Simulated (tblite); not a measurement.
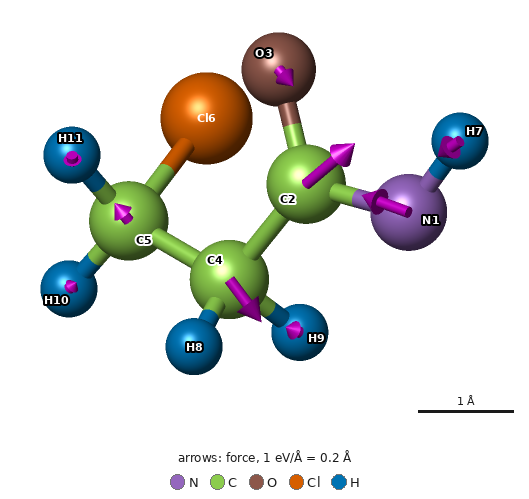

Starting geometry of C₃H₅ClNO (multiplicity 2) with the computed forces as purple arrows. A ball-and-stick model, seen from a free direction.

Theory: GFN2-xTB geometry optimisation, gas phase in tblite. 

**What follows when this structure is relaxed?**

It isn't relaxed: the largest force vector, on C2, is 3.97 eV/Å. The final displacements have little in common with the starting forces (cosine between the two patterns 0.25). O3 moves most after the best rigid fit: 0.76 Å. Largest moves by element: O 0.76 Å, N 0.39 Å, Cl 0.34 Å, H 0.31 Å, C 0.17 Å. Some distances before and after: O3–Cl6 2.749 → 2.458 Å, N1–C2 1.413 → 1.287 Å, C4–H9 1.136 → 1.093 Å, N1–H7 1.054 → 1.014 Å. Among the angles between lasting bonds that change: C2–N1–H7 122.3° → 115.3°, N1–C2–C4 125.2° → 119.1°, C4–C5–H11 107.7° → 111.4°. Among other motions, groups turn about C2–C4 by about 30°. The energy falls by 15.8 kcal/mol in 63 geometry steps. Cost: 0.26 s on 1 thread of Arm Neoverse V2, with other jobs on the host.
